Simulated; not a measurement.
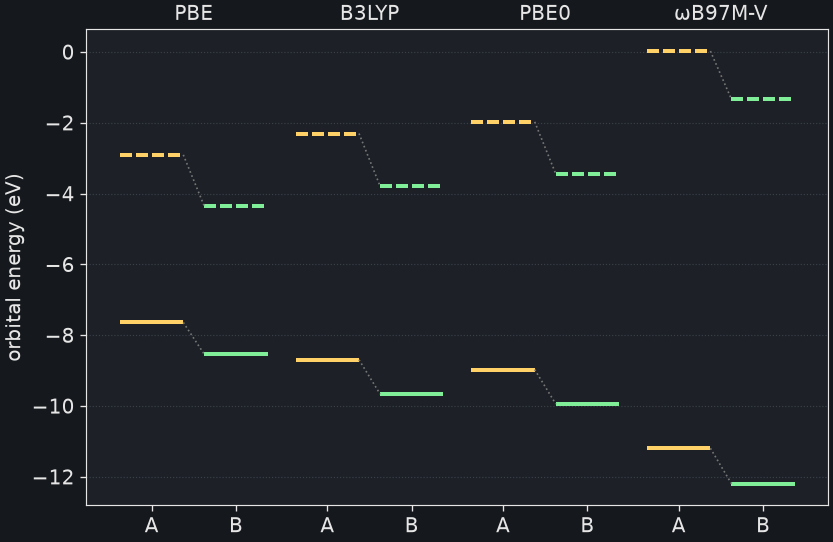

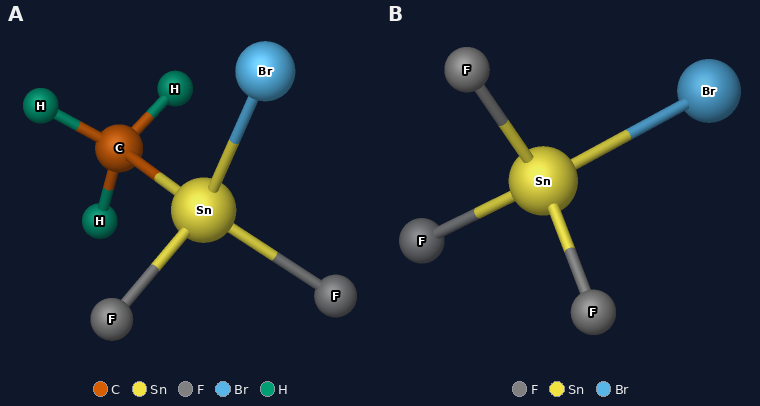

One change: A, CH₃BrF₂Sn (SMILES [CH3][Sn]([F])([F])[Br]), becomes B, SnBrF₃ (SMILES [F][Sn]([F])([F])[Br]). CH₃ on Sn is replaced by F. HOMO (solid) and LUMO (dashed) computed in def2-TZVPP at PBE0-D4/def2-TZVP geometries, both minima by their frequencies, gas phase. Empty levels above zero depend strongly on the basis.

What does the change do to HOMO and LUMO?

Answer. PBE: the HOMO falls by 0.91 eV, the LUMO falls by 1.46 eV, and the separation goes from 4.73 to 4.18 eV. B3LYP: the HOMO falls by 0.97 eV, the LUMO falls by 1.49 eV, and the separation goes from 6.39 to 5.87 eV. PBE0: the HOMO falls by 0.97 eV, the LUMO falls by 1.47 eV, and the separation goes from 7.00 to 6.50 eV. ωB97M-V: the HOMO falls by 1.00 eV, the LUMO falls by 1.36 eV, and the separation goes from 11.22 to 10.86 eV.

Do the functionals agree on the effect?

Answer. They agree on the direction for both levels; the HOMO shift lies between −1.00 and −0.91 eV and the LUMO shift between −1.49 and −1.36 eV, while the separations themselves differ by up to 6.7 eV between functionals.

Known limits of this run: core potentials past krypton; spin-orbit coupling is left out, and with Sn it can shift these values.
